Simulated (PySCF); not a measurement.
**C5H9FO3Si: density, localisation and related maps**

Input file:

```
{"job": {"kind": "nmr", "xc": "PBE0", "basis": "pcSseg-1"}, "charge": 0, "multiplicity": 1}
C     -1.784680    -1.533146    -0.267992
C     -1.124106    -0.603617     0.704590
O     -0.764605    -0.920385     1.807623
C     -0.892081     0.791472     0.158454
C      0.299732     0.910385    -0.837999
O      0.934164    -0.236039    -1.167853
Si     2.304992    -0.769449    -0.416804
O      1.016718     1.717160     0.094460
C     -0.031132     1.709870     1.024159
F     -0.560841     2.957933     1.178428
H     -1.957818    -2.500206     0.195894
H     -2.724666    -1.114415    -0.619772
H     -1.122664    -1.650277    -1.125481
H     -1.816511     1.245689    -0.194298
H      0.066518     1.472203    -1.754077
H      2.078343    -0.988637     1.008763
H      3.397112     0.171072    -0.637195
H      2.415044    -2.005824    -1.178750
H      0.256675     1.355464     2.020388
```

Run with:

```sh
OMP_NUM_THREADS=1 python probes_run.py task.json out
```

Geometry: GFN2-xTB.

Level of theory: PySCF 2.14.0, PBE0/pcSseg-1, SCF density, gas phase, non-relativistic.

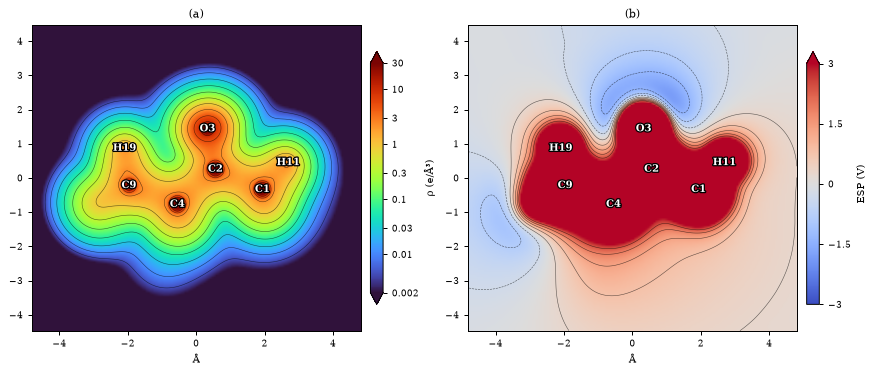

Figure 1. (a) total electron density; (b) electrostatic potential on the plane of atoms O3, C2 and C4.

Question: Describe what can be read from this map.

Answer: The section cuts through C, O and H sites.
C–O (1.20 Å): the density is about 3.3 e/Å³ at the midpoint.
C–C (1.50 Å): ρ at the midpoint is about 1.8 e/Å³.
C–H (1.09 Å): the density is about 2 e/Å³ at the midpoint.
In this plane, outside the dense part of the molecule, the potential is most negative (−1.8 V) near O3.

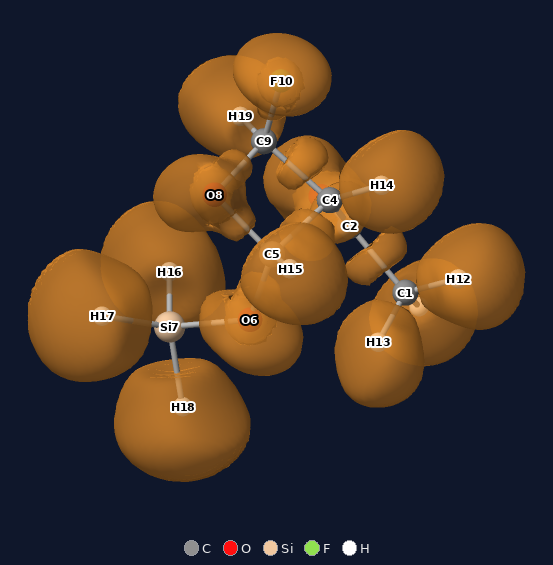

Figure 2. Isosurface of the electron localisation function at 0.75 (orange), seen at a tilt. Core shells and regions of very low density are left out.

Question: Identify the bonds, lone pairs and shells in this picture.

Answer: The ELF exceeds this value in four regions between bonded C–C atoms (shared pairs), nine regions around hydrogen nuclei, one region on F in which the atom's valence shell and bonds are merged and three regions on O in which the atom's valence shell and bonds are merged.


C–O (1.20 Å): the ELF peaks at about 0.85 between the atoms: a short, multiple covalent bond. C–F (1.36 Å): the ELF peaks at about 0.85 between the atoms: a polar covalent bond.

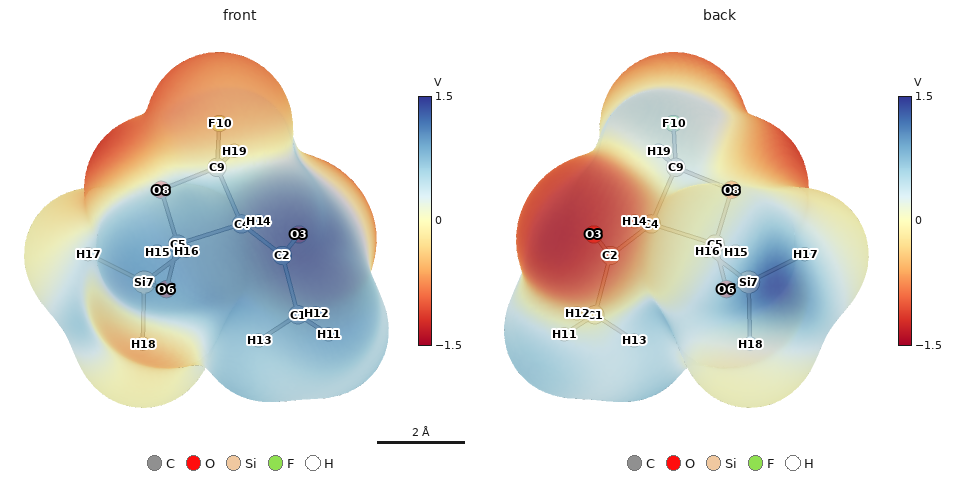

Figure 3. The molecular electrostatic potential painted on the density surface at 0.001 e/bohr³, seen from the front and from behind; red is negative and blue positive.

Question: Which sites attract a positive test charge, and which a negative one?

Answer: A positive charge is drawn to the negative regions and a negative charge to the positive ones. The most negative region (about −1.3 V) lies over O3, the most positive (about +1.3 V) over Si7 and H14. O3 is a likely acceptor of a hydrogen bond.

Cost: the PBE0/pcSseg-1 NMR shielding run behind this (19 atoms in its input) took 69 s of wall time on one thread of Arm Neoverse V1, with a peak memory of 1.1 GiB. The host was shared with other jobs.
